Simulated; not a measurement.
# I(V) of Ni(111) / 3 layers graphene / Ni(111)

Aim: the current through Ni(111) / 3 layers graphene / Ni(111) against voltage, with the density solved under bias.

Program: an electronic-structure code. Level of theory: plane-wave DFT, PBE+D3(BJ), PAW files, collinear spin; relaxation of a short slab with its lowest layers held; PAW set soft_1, in the first sound run; inputs show where later runs differ. Results are calculated unless marked as measured.

### Step 1. Set-up

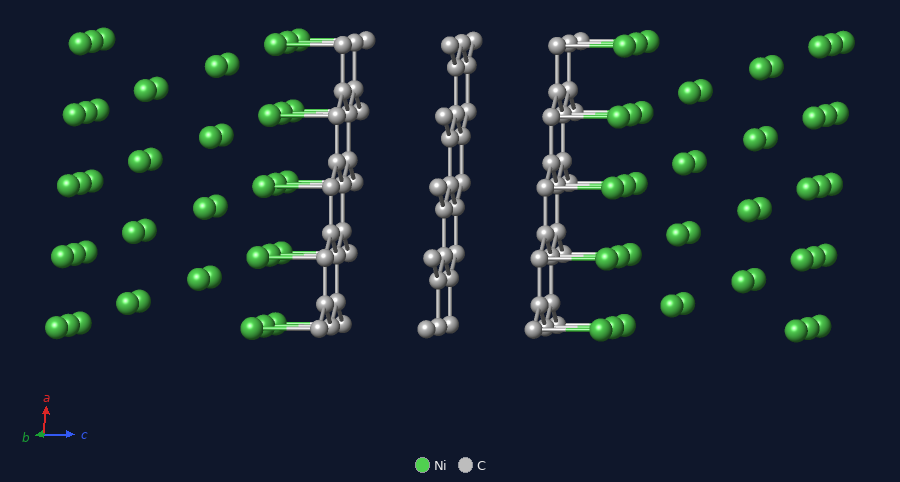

The cell as given, from the side, with the c axis across the page (nickel green, carbon light grey). 4×2×1 cells are drawn. Bonds to atoms that aren't drawn are left out. Some periodic images of atoms are drawn too.

The cell holds 14 atoms: 8 Ni and 6 C. Cell: a = 2.492 Å, b = 2.492 Å, c = 38.107 Å, α = 90.0°, β = 90.0°, γ = 120.0°. It derives from C and Ni. Vacuum lies along c.

### Step 2. Relaxing the junction's middle

The distances at the junction aren't known in advance. A short slab of four layers a side finds them cheaply; its lowest layers are held. D3(BJ) dispersion is added in case the barrier binds weakly; it also acts between the metal's atoms, where it tends to overbind.

input.yaml reads:

```yaml
crystal:
  lattice:
    - [2.4918442969, 0.0, 0.0]
    - [-1.2459221485, 2.1580004634, 0.0]
    - [0.0, 0.0, 38.1074940917]
  atoms:
    - { symbol: Ni, position: [0.0, 0.0, 0.1574493454], spin: 1.0 }
    - { symbol: Ni, position: [0.3333333333, 0.6666666667, 0.2108399552], spin: 1.0 }
    - { symbol: Ni, position: [0.6666666667, 0.3333333333, 0.2642305651], spin: 1.0 }
    - { symbol: Ni, position: [0.0, 0.0, 0.3176211749], spin: 1.0 }
    - { symbol: C, position: [0.0, 0.0, 0.3727284458] }
    - { symbol: C, position: [0.3333333333, 0.6666666667, 0.3727284458] }
    - { symbol: C, position: [0.0, 0.0, 0.4606376636] }
    - { symbol: C, position: [0.6666666667, 0.3333333333, 0.4606376636] }
    - { symbol: C, position: [0.0, 0.0, 0.5485468815] }
    - { symbol: C, position: [0.3333333333, 0.6666666667, 0.5485468815] }
    - { symbol: Ni, position: [0.0, 0.0, 0.6036541524], spin: 1.0 }
    - { symbol: Ni, position: [0.3333333333, 0.6666666667, 0.6570447622], spin: 1.0 }
    - { symbol: Ni, position: [0.6666666667, 0.3333333333, 0.7104353721], spin: 1.0 }
    - { symbol: Ni, position: [0.0, 0.0, 0.7638259819], spin: 1.0 }
magnetization:
  spin_polarized: true
kpoints:
  mp_grid: { grid: [12, 12, 1] }
hamiltonian:
  xc: pbe
  dispersion: d3bj
  pseudopotentials: { kind: paw, paw: { folder: soft_1 } }
scf:
  occupations: { method: fermi_dirac, width: 0.1 }
relax:
  f_tol: 0.03
  max_steps: 80
  constraints: [{ sites: [0, 1] }]
output:
  write_potential: true
  write_density: true
  volumetric_format: npy
```

Command:

```console
> dft run input.yaml --threads 4 --pin off --max-ram 15360MiB --backend cpu --events-out ev --progress --plain --runs-dir out
```

Numbers of over 12 decimals in the logs are rounded to 6 here.

What it wrote:

```text
Engine: dft, aarch64-unknown-linux-gnu
Pseudopotentials: kind: paw
Pseudopotential: Ni, paw, valence charge 18, recommended cutoff 420 eV (normal), soft_1/Ni.paw
Pseudopotential: C, paw, valence charge 4, recommended cutoff 420 eV (normal), soft_1/C.paw
Functional definition: PBE
  parameter kappa = 0.804
  parameter beta = 0.066725
  exchange = pbe_x(kappa = kappa, mu = beta*pi^2/3)
  correlation = pbe_c(beta = beta)
Crystal: 14 atoms, lattice volume = 204.919 Å³
Basis set: ecut = 420 eV, 3877 PW (Γ), exchange–correlation on 36×36×512 points (8 copies of the dense FFT grid, shifted against one another)
Bands: 106, of which v1, the nominal top of the filled ones, is band 84 counted from 1 (83 counted from 0)
Symmetry: 6 space group operations
Space group: P3m1 (ITA 156), of the structure as read, at distance tolerance 5.9e-5 Å
Magnetic group: BNS 156.49 (UNI 1279), of the structure as read, at distance tolerance 5.9e-5 Å
k-points: 19 of 144 (time reversal used)
Non-local potential: Ni, projectors of the file, l = 0: 3, l = 1: 2, l = 2: 3, l = 3: 1
Non-local potential: C, projectors of the file, l = 0: 2, l = 1: 2, l = 2: 1
PAW form: soft (Blöchl's): semilocal exchange-correlation on the pseudo side does not see the compensation charge
PAW one-centre angular grid: Ni, 590 points (default); XC on 64 Gauss nodes
PAW one-centre angular grid: C, 110 points (default); XC on 64 Gauss nodes
Starting moments: Σ|m| = 8 μB on 8 of 14 sites
Initial wavefunctions: pseudopotential atomic-orbital guess
Functional: x = pbe(κ = 0.804, μ = 0.219515), c = pbe(β = 0.066725)
SCF iter   1: F=—  HF=-48220.860152 eV  |F-HF|=—  |Δ(HF+E_count)|=         —  Δρ=4.14e-2 (↑3.48e-2 ↓4.14e-2)  dr2=1.19e1  dr2_m=1.23e-1  M=7.099 μB ∫|m|=7.580 μB  β_m=0.30  ethr=3.10e-3  ⟨swp⟩=6.9  Hψ=16415  notcnv=0  defer=116
Mixer restart at iter 1: flushing history
preconditioner: auto → LDOS  [metal: Δε(μ)=0.007 eV  Ē_g=9.120 eV  σ=0.100 eV  W_gap=0.02  n_scr=32 (ndim 8)  ℏωp=26.5 eV  f_vac=0.313  D(μ)=14.84/eV (n_scr^D=204)]
spin=Collinear: LDOS preconditioning applied to the charge; magnetization (m = ρ↑ − ρ↓) channel mixes plain (no charge-response kernel on spin).
SCF iter   2: F=—  HF=-48220.616642 eV  |F-HF|=—  |Δ(HF+E_count)|=   2.44e-1  Δρ=2.25e-2 (↑2.25e-2 ↓2.21e-2)  dr2=5.28e0  dr2_m=5.84e-2  M=6.829 μB ∫|m|=7.413 μB  β_m=0.41  ethr=3.10e-3  ⟨swp⟩=2.3  Hψ=6994  notcnv=0  defer=300
SCF iter   3: F=—  HF=-48223.193394 eV  |F-HF|=—  |Δ(HF+E_count)|=    2.58e0  Δρ=1.41e-2 (↑1.41e-2 ↓1.21e-2)  dr2=2.64e0  dr2_m=5.30e-2  M=6.479 μB ∫|m|=7.207 μB  β_m=0.48  ethr=3.10e-3  ⟨swp⟩=2.2  Hψ=6475  notcnv=0  defer=300
SCF iter   4: F=—  HF=-48224.386710 eV  |F-HF|=—  |Δ(HF+E_count)|=    1.19e0  Δρ=1.27e-2 (↑6.37e-3 ↓1.27e-2)  dr2=1.36e0  dr2_m=1.16e-1  M=5.894 μB ∫|m|=6.787 μB  β_m=0.64  ethr=1.57e-3  ⟨swp⟩=2.3  Hψ=5561  notcnv=0  defer=307
SCF iter   5: F=—  HF=-48224.882247 eV  |F-HF|=—  |Δ(HF+E_count)|=   4.96e-1  Δρ=7.57e-3 (↑7.57e-3 ↓6.32e-3)  dr2=1.37e-1  dr2_m=6.98e-2  M=5.329 μB ∫|m|=6.303 μB  β_m=0.75  ethr=8.10e-4  ⟨swp⟩=2.1  Hψ=5868  notcnv=0  defer=307
SCF iter   6: F=—  HF=-48224.941854 eV  |F-HF|=—  |Δ(HF+E_count)|=         —  Δρ=1.02e-2 (↑5.32e-3 ↓1.02e-2)  dr2=1.12e-1  dr2_m=8.72e-2  M=4.839 μB ∫|m|=5.742 μB  β_m=0.75  ethr=8.17e-5  ⟨swp⟩=2.9  Hψ=8621  notcnv=0  defer=318
SCF iter   7: F=—  HF=-48224.917594 eV  |F-HF|=—  |Δ(HF+E_count)|=   2.43e-2  Δρ=1.95e-3 (↑1.95e-3 ↓1.84e-3)  dr2=5.62e-2  dr2_m=1.45e-3  M=4.794 μB ∫|m|=5.649 μB  β_m=0.70  ethr=6.65e-5  ⟨swp⟩=2.0  Hψ=7008  notcnv=0  defer=325
SCF iter   8: F=—  HF=-48224.916802 eV  |F-HF|=—  |Δ(HF+E_count)|=   7.91e-4  Δρ=1.69e-3 (↑1.69e-3 ↓1.47e-3)  dr2=2.99e-2  dr2_m=5.00e-4  M=4.812 μB ∫|m|=5.653 μB  β_m=0.56  ethr=3.35e-5  ⟨swp⟩=2.2  Hψ=6443  notcnv=0  defer=323
SCF iter   9: F=—  HF=-48224.912531 eV  |F-HF|=—  |Δ(HF+E_count)|=   4.27e-3  Δρ=5.62e-4 (↑5.53e-4 ↓5.62e-4)  dr2=1.16e-3  dr2_m=4.37e-4  M=4.810 μB ∫|m|=5.645 μB  β_m=0.49  ethr=1.78e-5  ⟨swp⟩=2.1  Hψ=5420  notcnv=0  defer=322
SCF iter  10: F=—  HF=-48224.912238 eV  |F-HF|=—  |Δ(HF+E_count)|=   2.93e-4  Δρ=3.19e-4 (↑3.19e-4 ↓3.01e-4)  dr2=7.46e-5  dr2_m=1.72e-4  M=4.809 μB ∫|m|=5.640 μB  β_m=0.66  ethr=6.92e-7  ⟨swp⟩=2.4  Hψ=6786  notcnv=0  defer=322
SCF iter  11: F=—  HF=-48224.912319 eV  |F-HF|=—  |Δ(HF+E_count)|=   8.10e-5  Δρ=2.41e-4 (↑1.93e-4 ↓2.41e-4)  dr2=2.46e-4  dr2_m=2.66e-5  M=4.806 μB ∫|m|=5.632 μB  β_m=0.56  ethr=4.44e-8  ⟨swp⟩=2.3  Hψ=7537  notcnv=0  defer=322
SCF iter  12: F=—  HF=-48224.912280 eV  |F-HF|=—  |Δ(HF+E_count)|=   3.91e-5  Δρ=5.53e-5 (↑4.78e-5 ↓5.53e-5)  dr2=1.96e-5  dr2_m=3.14e-6  M=4.805 μB ∫|m|=5.627 μB  β_m=0.61  ethr=4.44e-8  ⟨swp⟩=2.2  Hψ=7238  notcnv=0  defer=322
SCF iter  13: F=—  HF=-48224.912282 eV  |F-HF|=—  |Δ(HF+E_count)|=   2.60e-6  Δρ=7.77e-5 (↑3.57e-5 ↓7.77e-5)  dr2=8.90e-5  dr2_m=1.09e-6  M=4.804 μB ∫|m|=5.626 μB  β_m=0.57  ethr=1.17e-8  ⟨swp⟩=2.2  Hψ=5648  notcnv=0  defer=322
SCF iter  14: F=—  HF=-48224.912282 eV  |F-HF|=—  |Δ(HF+E_count)|=   3.34e-7  Δρ=5.57e-5 (↑2.22e-5 ↓5.57e-5)  dr2=2.60e-5  dr2_m=6.21e-7  M=4.804 μB ∫|m|=5.626 μB  β_m=0.44  ethr=1.17e-8  ⟨swp⟩=2.0  Hψ=5355  notcnv=0  defer=322
SCF iter  15: F=-48224.912276 eV  HF=-48224.912281 eV  |F-HF|=5.63e-6  |Δ(HF+E_count)|=   3.57e-7  Δρ=1.87e-5 (↑6.04e-6 ↓1.87e-5)  dr2=5.87e-6  dr2_m=9.44e-8  M=4.804 μB ∫|m|=5.626 μB  ethr=1.17e-8  ⟨swp⟩=10.9  Hψ=30679  notcnv=0
SCF 1 converged in 15 iterations: F = -48224.912276 eV  dr2 = 5.87e-6
  Residual-converged pass: ⟨swp⟩=1.1  Hψ=4183  notcnv=0  max |occ|·‖R‖ = 7.0e-9 eV (tolerance 1.0e-8 eV)  dr2=5.87e-6  dr2_m=9.44e-8  dr2_onsite=2.38e-7  max |Δocc| = 1.5e-11
  greatest PAW one-centre occupation: 1.001 electrons in one spin orbital (limit 2), on the Ni atom at site 3 (counted from 0), in its partial waves of l = 1
relax step   1: F+E_penalty+E_count = -48224.91227584 eV  Δ(F+E_penalty+E_count) = +0.000e0 eV  max|allowed force component| = 2.633e-1 eV/Å  Δτ_max = 0.0000 Å  (15 SCF iters, dr2 threshold 2.25e-5 eV, accepted)
Initial density: handed on by an earlier stage of this run
Starting moments: Σ|m| = 8 μB on 8 of 14 sites; this step starts from the density that it was given
Initial wavefunctions: those handed on with the density
iter 1 solved again at ethr=6.92e-5 eV; its pass at ethr=3.10e-3 eV (dr2=1.16e-1 eV) is discarded
SCF iter   1: F=—  HF=-48224.934889 eV  |F-HF|=—  |Δ(HF+E_count)|=         —  Δρ=3.79e-3 (↑2.43e-3 ↓3.79e-3)  dr2=1.10e-1  dr2_m=7.85e-3  M=4.807 μB ∫|m|=5.624 μB  β_m=0.30  ethr=6.92e-5  ⟨swp⟩=1.9  Hψ=14761  notcnv=0  defer=297
[...]
SCF iter   7: F=—  HF=-48224.941178 eV  |F-HF|=—  |Δ(HF+E_count)|=   1.83e-6  Δρ=2.97e-5 (↑1.52e-5 ↓2.97e-5)  dr2=2.51e-6  dr2_m=4.40e-7  M=4.811 μB ∫|m|=5.623 μB  β_m=0.55  ethr=2.71e-9  ⟨swp⟩=2.2  Hψ=6847  notcnv=0  defer=269
SCF iter   8: F=—  HF=-48224.941178 eV  |F-HF|=—  |Δ(HF+E_count)|=   8.82e-8  Δρ=1.34e-5 (↑1.34e-5 ↓9.52e-6)  dr2=7.65e-6  dr2_m=1.34e-7  M=4.811 μB ∫|m|=5.623 μB  β_m=0.48  ethr=1.50e-9  ⟨swp⟩=2.6  Hψ=7406  notcnv=0  defer=268
SCF iter   9: F=—  HF=-48224.941178 eV  |F-HF|=—  |Δ(HF+E_count)|=   5.68e-9  Δρ=9.82e-6 (↑9.82e-6 ↓9.17e-6)  dr2=5.27e-6  dr2_m=6.51e-8  M=4.811 μB ∫|m|=5.623 μB  β_m=0.41  ethr=1.50e-9  ⟨swp⟩=1.5  Hψ=4151  notcnv=0  defer=268
SCF iter  10: F=—  HF=-48224.941178 eV  |F-HF|=—  |Δ(HF+E_count)|=   1.25e-7  Δρ=5.55e-6 (↑3.52e-6 ↓5.55e-6)  dr2=1.14e-7  dr2_m=4.60e-9  M=4.811 μB ∫|m|=5.623 μB  β_m=0.35  ethr=1.50e-9  ⟨swp⟩=1.7  Hψ=4400  notcnv=0  defer=269
SCF iter  11: F=—  HF=-48224.941178 eV  |F-HF|=—  |Δ(HF+E_count)|=   2.75e-8  Δρ=2.21e-6 (↑1.34e-6 ↓2.21e-6)  dr2=5.39e-8  dr2_m=3.05e-9  M=4.811 μB ∫|m|=5.623 μB  β_m=0.48  ethr=6.76e-11  ⟨swp⟩=2.2  Hψ=5947  notcnv=0  defer=269
SCF iter  12: F=—  HF=-48224.941178 eV  |F-HF|=—  |Δ(HF+E_count)|=   1.69e-8  Δρ=1.02e-6 (↑7.27e-7 ↓1.02e-6)  dr2=1.65e-8  dr2_m=1.07e-9  M=4.811 μB ∫|m|=5.623 μB  β_m=0.63  ethr=3.21e-11  ⟨swp⟩=1.6  Hψ=4440  notcnv=0  defer=269
SCF iter  13: F=—  HF=-48224.941178 eV  |F-HF|=—  |Δ(HF+E_count)|=   4.55e-9  Δρ=3.88e-6 (↑5.03e-7 ↓3.88e-6)  dr2=3.78e-7  dr2_m=5.83e-9  M=4.811 μB ∫|m|=5.623 μB  β_m=0.69  ethr=9.81e-12  ⟨swp⟩=1.8  Hψ=5572  notcnv=0  defer=269
SCF iter  14: F=—  HF=-48224.941178 eV  |F-HF|=—  |Δ(HF+E_count)|=   2.66e-9  Δρ=2.06e-6 (↑4.36e-7 ↓2.06e-6)  dr2=1.12e-7  dr2_m=1.35e-9  M=4.811 μB ∫|m|=5.623 μB  β_m=0.58  ethr=9.81e-12  ⟨swp⟩=1.1  Hψ=4030  notcnv=0  defer=269
SCF iter  15: F=-48224.941178 eV  HF=-48224.941178 eV  |F-HF|=3.78e-8  |Δ(HF+E_count)|=  1.53e-10  Δρ=1.32e-6 (↑3.84e-7 ↓1.32e-6)  dr2=3.82e-8  dr2_m=4.52e-10  M=4.811 μB ∫|m|=5.623 μB  ethr=9.81e-12  ⟨swp⟩=7.6  Hψ=21322  notcnv=0
SCF 5 converged in 15 iterations: F = -48224.941178 eV  dr2 = 3.82e-8
relax step   5: F+E_penalty+E_count = -48224.94117797 eV  Δ(F+E_penalty+E_count) = -7.319e-4 eV  max|allowed force component| = 5.475e-3 eV/Å  Δτ_max = 0.0257 Å  (15 SCF iters, accepted)
NSCF: frozen V_eff on 19 k-points
the band table was solved once a step of the walk had ended and its energy, with any forces and stress, was formed, with the checks that follow a solve (20598 applications of the Hamiltonian). They found nothing against the state; the energy, forces and stress were not computed again (output.eigenvalues in the input reference)
WARN: The output density's exchange-correlation potential varies sharply where the density is thin. Do not read a vacuum level from v_tot or v_xc, or from such a field of the output density. On a cell that repeats whose density bears no net charge and no dipole along the vacuum's axis use v_es (v_loc + v_h of the components); under efield.dipole_correction with no amplitude use v_es + v_field, which holds any externa [...]
an SCF from antiferromagnetic starting moments (-1.00, -1.00, -1.00, -1.00, 0.00, 0.00, 0.00, 0.00, 0.00, 0.00, 1.00, 1.00, 1.00, 1.00 Bohr magnetons, atom by atom) was not made, so that it is not known whether that order lies lower: the deck asks for what bars it, or types moments that do (magnetization.spin_polarized, in the input reference, names some of the keys), or the run goes by scf.lower_state_search: light, the default, which as a rule tries one only behind a close that has lost an order of both signs, or on which an open d or half-filled 4f shell of a PAW file has lost a moment that was set nearer to Hund's than to what is left; [rest of the remark cut]
SCF converged after 15 iterations
Magnetization: 4.8106 μB (86.4053 up, 81.5947 down)
Absolute magnetization: 5.6307 μB (∫|ρ↑−ρ↓|, with the PAW one-centre terms)
Spin contamination: 0.0789 ħ² per cell (⟨S²⟩ above its minimum at these occupations)
Per-site moments (μB) at R_I (Å): [(0.686594, 1.027886), (0.698030, 1.011881), (0.648659, 1.011881), (0.532309, 0.871073), (-0.011695, 0.593450), (0.019187, 0.593450), (-0.00113063, 0.593450), (0.000658095, 0.593450), (-0.012266, 0.593454), (0.016879, 0.593454), (0.511438, 0.880466), (0.626579, 1.013288), (0.703634, 1.013288), (0.691964, 1.014019)]
Free energy (F): -48224.941178 eV
Harris-Foulkes:  -48224.941178 eV  (|F-HF|=3.78e-8)
Internal energy: -48224.474282 eV  (E = F + TS)
E sigma→0 (E₀):  -48224.707730 eV
Entropy (-TS):   -0.466896 eV (-33.350 meV/atom)
Fermi energy:    8.031158 eV
--- Per-component energies (eV) ---
  E_band       = -3768.865036
  E_kinetic    = 3245.080792
  E_local      = -283614.293158  (includes V_loc(G=0)·N_el)
  E_nonlocal   = -795.005660
  E_hartree    = 141874.844609
  E_xc         = -1182.481803
  E_vxc        = -1509.125629  (∫ρ·V_xc dr)
  E_paw        = -13857.872909  (= ΣΔE_a)
  E_vpaw       = -4845.194544  (= ΣTr[D̂ρ^β])
  E_aug_tail   = 0.007928  (compensation charges beyond the density's cutoff)
  E_ewald      = 106109.305885
  E_disp       = -4.059966  (pairwise vdW)
  E_smearing   = -0.466896  (= −TS)
  E_closure    = 0.000000  (closes the sum)
  Σ components = -48224.941178   (vs F -48224.941178, Δ=0.00e0)
--- Forces (eV/Å), atoms counted from 1 ---
  atom   1  Ni    -0.00000000     0.00000000     0.21928117
  atom   2  Ni     0.00000000     0.00000000    -0.21010440
  atom   3  Ni    -0.00000000    -0.00000000     0.00002634
  atom   4  Ni     0.00000000     0.00000000    -0.00009342
  atom   5  C      0.00000000     0.00000000    -0.00070988
  atom   6  C     -0.00000000    -0.00000000     0.00049241
  atom   7  C      0.00000000    -0.00000000     0.00101749
  atom   8  C      0.00000000     0.00000000     0.00088815
  atom   9  C      0.00000000     0.00000000     0.00164539
  atom  10  C     -0.00000000    -0.00000000    -0.00547518
  atom  11  Ni     0.00000000     0.00000000    -0.00092136
  atom  12  Ni    -0.00000000     0.00000000    -0.00100916
  atom  13  Ni     0.00000000     0.00000000    -0.00164755
  atom  14  Ni     0.00000000    -0.00000000    -0.00338901
  max |Σ_I F_I| component: 9.96e-7 eV/Å
--- Band table (eV; the first three rows and the last of 38) ---
  k-point 0 ↑: bands = [... 80 lower, 6.8352, 6.8352, 7.1701, 7.1701, 7.1819, 7.1819, 7.3933, 7.3933, ... 18 higher]
  k-point 1 ↑: bands = [... 80 lower, 6.8643, 6.8648, 6.9240, 6.9341, 7.1699, 7.1833, 7.3699, 7.3859, ... 18 higher]
  k-point 2 ↑: bands = [... 80 lower, 6.8842, 6.8844, 6.9623, 6.9763, 7.1702, 7.1861, 7.4076, 7.4241, ... 18 higher]
  k-point 18 ↓: bands = [... 80 lower, 8.0421, 8.0509, 8.0989, 8.1531, 8.2479, 8.6156, 8.7070, 12.9978, ... 18 higher]
--- Relaxed structure (5 steps of the walk, 5 accepted, 0 SCFs on fresh bases) ---
  F+E_penalty+E_count = -48224.94117797 eV   max|allowed force component| = 5.475e-3 eV/Å
  atoms:
    - { symbol: Ni, position: [-2.3790493384478592e-17, 2.5112187459374576e-17, 0.1574493454] }
    - { symbol: Ni, position: [0.333333, 0.666667, 0.210840] }
    - { symbol: Ni, position: [0.666667, 0.333333, 0.262979] }
    - { symbol: Ni, position: [-2.1191938048587705e-17, 2.5112187459374545e-17, 0.315325] }
    - { symbol: C, position: [-2.1539239687484108e-17, 2.5112187459374557e-17, 0.370740] }
    - { symbol: C, position: [0.333333, 0.666667, 0.370763] }
    - { symbol: C, position: [-2.093034025093986e-17, 2.5112187459374496e-17, 0.458111] }
    - { symbol: C, position: [0.666667, 0.333333, 0.458112] }
    - { symbol: C, position: [-2.067393450738721e-17, 2.5112187459374576e-17, 0.545793] }
    - { symbol: C, position: [0.333333, 0.666667, 0.545656] }
    - { symbol: Ni, position: [-2.1697581987556863e-17, 2.5112187459374585e-17, 0.601805] }
    - { symbol: Ni, position: [0.333333, 0.666667, 0.654233] }
    - { symbol: Ni, position: [0.666667, 0.333333, 0.706482] }
    - { symbol: Ni, position: [-1.808839287895754e-17, 2.511218745937459e-17, 0.758788] }
```

Run time: 3.7 min. Hardware: 4 threads of Arm Neoverse V1, shared host; peak memory 1.1 GiB.

[end of part 1 of 3]

[Logs are printed without paths, hosts, clocks, repeated set-up lines and the standing remarks that a program may print on its own settings, such as how far it seeks lower states.]

[Hosts, paths, dates, database ids (printed as entryN), source tags and the programs' standing remarks are cut or masked in the printed files.]
